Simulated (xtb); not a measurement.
## Run report: C₂H₉GeNO, geometry relaxation (part 1 of 4)

System: C₂H₉GeNO.
Method: GFN2-xTB (xtb 6.7.1).

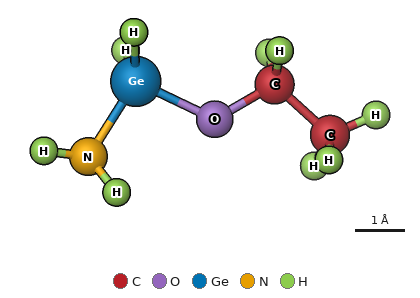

Figure 1. The input geometry (ball-and-stick view, seen at a tilt). Sticks mark near contacts.

Input file (struc.xyz)
```
14
start
C      0.118950     2.339350     0.611420
C     -0.209700     0.861110     0.963860
O      0.177260     0.020430    -0.171180
Ge    -0.162180    -1.756210    -0.285020
N      0.244320    -1.937510    -2.065840
H     -0.524920     2.557820    -0.288280
H      1.115410     2.317190     0.368160
H     -0.095350     3.036970     1.375490
H      0.377250     0.430160     1.798550
H     -1.335610     0.733390     1.240810
H     -1.604030    -1.885440    -0.145500
H      0.512170    -2.501440     0.798200
H      0.474800    -2.884930    -2.323480
H      1.073260    -1.254640    -2.276400
```

File .CHRG
```
0
```

File .UHF
```
0
```

Run as:
```bash
xtb -o vtight --gfn 2 -- struc.xyz | tee out.txt
```

What the program printed
```
* xtb version 6.7.1
   ID    Z sym.   atoms
    1    6 C      1, 2
    2    8 O      3
    3   32 Ge     4
    4    7 N      5
    5    1 H      6-14

           -------------------------------------------------
          |                Calculation Setup                |
           -------------------------------------------------

          program call               : xtb -o vtight --gfn 2 -- struc.xyz
          coordinate file            : struc.xyz
          omp threads                :                     1

           -------------------------------------------------
          |                 G F N 2 - x T B                 |
           -------------------------------------------------

      * Hamiltonian:
        H0-scaling (s, p, d)           1.850000    2.230000    2.230000
        zeta-weighting                 0.500000
      * Dispersion:
        s8                             2.700000
        a1                             0.520000
        a2                             5.000000
        s9                             5.000000
      * Repulsion:
        kExp                           1.500000    1.000000
        rExp                           1.000000
      * Coulomb:
        alpha                          2.000000
        third order                    shell-resolved
        anisotropic                    true
        a3                             3.000000
        a5                             4.000000
        cn-shift                       1.200000
        cn-exp                         4.000000
        max-rad                        5.000000

          ...................................................
          :                      SETUP                      :
          :.................................................:
          :  # basis functions                  35          :
          :  # atomic orbitals                  34          :
          :  # shells                           20          :
          :  # electrons                        32          :
          :  max. iterations                   250          :
          :  Hamiltonian                  GFN2-xTB          :
          :  restarted?                      false          :
          :  GBSA solvation                  false          :
          :  PC potential                    false          :
          :  electronic temp.          300.0000000     K    :
          :  accuracy                    1.0000000          :
          :  -> integral cutoff          0.2500000E+02      :
          :  -> integral neglect         0.1000000E-07      :
          :  -> SCF convergence          0.1000000E-05 Eh   :
          :  -> wf. convergence          0.1000000E-03 e    :
          :  Broyden damping             0.4000000          :
          :  net charge                          0          :
          :  unpaired electrons                  0          :
          ...................................................

 iter      E             dE          RMSdq      gap      omega  full diag
   1    -17.5066833 -0.175067E+02  0.917E+00    4.80       0.0  T
   2    -17.5008637  0.581957E-02  0.951E+00    8.49       1.0  T
   3    -17.9291837 -0.428320E+00  0.350E+00    7.54       1.0  T
   4    -17.9097412  0.194425E-01  0.232E+00    7.82       1.0  T
   5    -17.9313591 -0.216179E-01  0.588E-01    7.26       1.0  T
   6    -17.9325482 -0.118911E-02  0.186E-01    7.37       1.0  T
   7    -17.9326688 -0.120613E-03  0.528E-02    7.41       1.0  T
   8    -17.9326706 -0.177819E-05  0.201E-02    7.42       1.3  T
   9    -17.9326717 -0.109287E-05  0.103E-02    7.42       2.6  T
  10    -17.9326720 -0.298939E-06  0.194E-03    7.41      13.8  T
  11    -17.9326720 -0.775328E-08  0.877E-04    7.41      30.5  T
  12    -17.9326720 -0.746006E-09  0.189E-04    7.41     141.3  T

   *** convergence criteria satisfied after 12 iterations ***

         #    Occupation            Energy/Eh            Energy/eV
      -------------------------------------------------------------
         1        2.0000           -0.6674981             -18.1635
       ...           ...                  ...                  ...
        10        2.0000           -0.4680602             -12.7366
        11        2.0000           -0.4600887             -12.5196
        12        2.0000           -0.4570677             -12.4374
        13        2.0000           -0.4357234             -11.8566
        14        2.0000           -0.4214251             -11.4676
        15        2.0000           -0.4012502             -10.9186
        16        2.0000           -0.3971363             -10.8066 (HOMO)
        17                         -0.1246974              -3.3932 (LUMO)
        18                         -0.1166244              -3.1735
        19                         -0.0536244              -1.4592
        20                         -0.0071706              -0.1951
        21                          0.0024853               0.0676
       ...                                ...                  ...
        34                          1.0979030              29.8755
      -------------------------------------------------------------
                  HL-Gap            0.2724389 Eh            7.4134 eV
             Fermi-level           -0.2609168 Eh           -7.0999 eV

 SCC (total)                   0 d,  0 h,  0 min,  0.018 sec
 SCC setup                      ...        0 min,  0.000 sec (  0.872%)
 Dispersion                     ...        0 min,  0.000 sec (  0.707%)
 classical contributions        ...        0 min,  0.000 sec (  0.233%)
 integral evaluation            ...        0 min,  0.002 sec ( 12.701%)
 iterations                     ...        0 min,  0.012 sec ( 63.958%)
 molecular gradient             ...        0 min,  0.004 sec ( 20.331%)
 printout                       ...        0 min,  0.000 sec (  1.029%)

         :::::::::::::::::::::::::::::::::::::::::::::::::::::
         ::                     SUMMARY                     ::
         :::::::::::::::::::::::::::::::::::::::::::::::::::::
         :: total energy             -17.777103888247 Eh    ::
         :: gradient norm              0.125359523249 Eh/a0 ::
         :: HOMO-LUMO gap              7.413439856782 eV    ::
         ::.................................................::
         :: SCC energy               -17.932661208690 Eh    ::
         :: -> isotropic ES            0.031116784306 Eh    ::
         :: -> anisotropic ES          0.002402931229 Eh    ::
         :: -> anisotropic XC          0.007507699803 Eh    ::
         :: -> dispersion             -0.007108158506 Eh    ::
         :: repulsion energy           0.155557320443 Eh    ::
         :: add. restraining           0.000000000000 Eh    ::
         :: total charge              -0.000000000000 e     ::
         :::::::::::::::::::::::::::::::::::::::::::::::::::::

      -----------------------------------------------------------
     |                   =====================                   |
     |                        A N C O P T                        |
     |                   =====================                   |
     |               Approximate Normal Coordinate               |
     |                Rational Function Optimizer                |
      -----------------------------------------------------------
      -----------------------------------------------------------
     |                   =====================                   |
     |                        A N C O P T                        |
     |                   =====================                   |
     |               Approximate Normal Coordinate               |
     |                Rational Function Optimizer                |
      -----------------------------------------------------------

          ...................................................
          :                      SETUP                      :
          :.................................................:
          :   optimization level         verytight          :
          :   max. optcycles                   280          :
          :   ANC micro-cycles                  20          :
          :   degrees of freedom                36          :
          :.................................................:
          :   RF solver                   davidson          :
          :   write xtbopt.log                true          :
          :   linear?                        false          :
          :   energy convergence         0.1000000E-06 Eh   :
          :   grad. convergence          0.2000000E-03 Eh/α :
          :   maxmium RF displ.          1.0000000          :
          :   Hlow (freq-cutoff)         0.1000000E-01      :
          :   Hmax (freq-cutoff)         5.0000000          :
          :   S6 in model hess.         20.0000000          :
          ...................................................

generating ANC from exact Hessian ...
Using Lindh-Hessian (1995)
 Shifting diagonal of input Hessian by    8.8460573172959855E-003
 Lowest  eigenvalues of input Hessian
    0.000000    0.000000    0.000000    0.000000    0.000000    0.000000
    0.010000    0.011803    0.012095    0.016511    0.019472    0.021342
    0.022247    0.025504    0.032599    0.039313    0.044076    0.046940
 Highest eigenvalues
    1.024896    1.090640    1.187753    1.252892    1.265224    1.345018

........................................................................
.............................. CYCLE    1 ..............................
........................................................................

 iter      E             dE          RMSdq      gap      omega  full diag
   1    -17.9326720 -0.179327E+02  0.741E-05    7.41       0.0  T
   2    -17.9326720  0.834888E-12  0.527E-05    7.41     507.1  T
   3    -17.9326720 -0.441602E-11  0.423E-05    7.41     631.5  T
     SCC iter.                  ...        0 min,  0.002 sec
     gradient                   ...        0 min,  0.004 sec
 * total energy  :   -17.7771039 Eh     change       -0.2685852E-11 Eh
   gradient norm :     0.1253597 Eh/α   predicted     0.0000000E+00 (-100.00%)
   displ. norm   :     0.3256023 α      lambda       -0.2599016E-01
   maximum displ.:     0.1162244 α      in ANC's #13, #12, #16, ...

........................................................................
.............................. CYCLE    2 ..............................
........................................................................

 iter      E             dE          RMSdq      gap      omega  full diag
   1    -17.9530178 -0.179530E+02  0.852E-01    7.70       0.0  T
   2    -17.9532141 -0.196298E-03  0.418E-01    7.59       1.0  T
   3    -17.9530974  0.116687E-03  0.322E-01    7.66       1.0  T
   4    -17.9531223 -0.249516E-04  0.102E-01    7.57       1.0  T
   5    -17.9532674 -0.145061E-03  0.448E-02    7.62       1.0  T
   6    -17.9532747 -0.729022E-05  0.146E-02    7.62       1.8  T
   7    -17.9532754 -0.692192E-06  0.432E-03    7.61       6.2  T
   8    -17.9532754 -0.281441E-07  0.161E-03    7.61      16.6  T
   9    -17.9532754 -0.729052E-08  0.406E-04    7.61      65.8  T
  10    -17.9532754 -0.173763E-10  0.108E-04    7.61     248.3  T
     SCC iter.                  ...        0 min,  0.008 sec
     gradient                   ...        0 min,  0.006 sec
 * total energy  :   -17.7948109 Eh     change       -0.1770704E-01 Eh
   gradient norm :     0.0463579 Eh/α   predicted    -0.1437278E-01 ( -18.83%)
   displ. norm   :     0.2162878 α      lambda       -0.6263090E-02
   maximum displ.:     0.0783351 α      in ANC's #12, #16, #13, ...

........................................................................
.............................. CYCLE    3 ..............................
........................................................................

 iter      E             dE          RMSdq      gap      omega  full diag
   1    -17.9647845 -0.179648E+02  0.570E-01    7.80       0.0  T
   2    -17.9648676 -0.830726E-04  0.280E-01    7.71       1.0  T
   3    -17.9647520  0.115521E-03  0.264E-01    7.79       1.0  T
   4    -17.9648971 -0.145078E-03  0.350E-02    7.72       1.0  T
   5    -17.9649179 -0.207668E-04  0.360E-02    7.75       1.0  T
   6    -17.9649226 -0.471439E-05  0.127E-02    7.74       2.1  T
   7    -17.9649232 -0.575433E-06  0.264E-03    7.74      10.1  T
   8    -17.9649232 -0.108848E-07  0.871E-04    7.74      30.7  T
   9    -17.9649232 -0.222381E-08  0.211E-04    7.74     126.7  T
     SCC iter.                  ...        0 min,  0.007 sec
     gradient                   ...        0 min,  0.006 sec
 * total energy  :   -17.7978742 Eh     change       -0.3063312E-02 Eh
   gradient norm :     0.0174786 Eh/α   predicted    -0.3278040E-02 (   7.01%)
   displ. norm   :     0.0792776 α      lambda       -0.5577059E-03
   maximum displ.:     0.0399455 α      in ANC's #5, #14, #13, ...

........................................................................
.............................. CYCLE    4 ..............................
........................................................................

 iter      E             dE          RMSdq      gap      omega  full diag
   1    -17.9632079 -0.179632E+02  0.127E-01    7.78       0.0  T
   2    -17.9632120 -0.416383E-05  0.774E-02    7.76       1.0  T
   3    -17.9632038  0.825373E-05  0.593E-02    7.78       1.0  T
   4    -17.9632141 -0.103486E-04  0.139E-02    7.76       1.9  T
   5    -17.9632162 -0.206599E-05  0.347E-03    7.77       7.7  T
   6    -17.9632162 -0.383732E-07  0.148E-03    7.77      18.0  T
   7    -17.9632162  0.819664E-09  0.803E-04    7.77      33.3  T
   8    -17.9632162 -0.301605E-08  0.194E-04    7.77     138.0  T
     SCC iter.                  ...        0 min,  0.006 sec
     gradient                   ...        0 min,  0.004 sec
 * total energy  :   -17.7982363 Eh     change       -0.3620436E-03 Eh
   gradient norm :     0.0077276 Eh/α   predicted    -0.2806048E-03 ( -22.49%)
   displ. norm   :     0.0620253 α      lambda       -0.1992568E-03
   maximum displ.:     0.0367835 α      in ANC's #5, #3, #8, ...

........................................................................
.............................. CYCLE    5 ..............................
........................................................................

 iter      E             dE          RMSdq      gap      omega  full diag
   1    -17.9636921 -0.179637E+02  0.896E-02    7.83       0.0  T
   2    -17.9636947 -0.267686E-05  0.425E-02    7.81       1.0  T
   3    -17.9636872  0.758763E-05  0.538E-02    7.83       1.0  T
   4    -17.9636978 -0.106448E-04  0.177E-02    7.83       1.5  T
   5    -17.9636981 -0.335517E-06  0.709E-03    7.82       3.8  T
   6    -17.9636983 -0.204062E-06  0.163E-03    7.82      16.4  T
   7    -17.9636983 -0.178390E-08  0.441E-04    7.82      60.6  T
   8    -17.9636983 -0.399101E-09  0.157E-04    7.82     170.4  T
     SCC iter.                  ...        0 min,  0.007 sec
     gradient                   ...        0 min,  0.005 sec
 * total energy  :   -17.7983508 Eh     change       -0.1145245E-03 Eh
   gradient norm :     0.0038603 Eh/α   predicted    -0.1000123E-03 ( -12.67%)
   displ. norm   :     0.0175690 α      lambda       -0.2676035E-04
   maximum displ.:     0.0077125 α      in ANC's #3, #5, #24, ...
```

The xtb run behind this (14 atoms in its input) took 0.28 s on one thread of Intel Xeon at 2.5 GHz (Skylake/Cascade Lake). The host was shared with other jobs, which can slow a run.
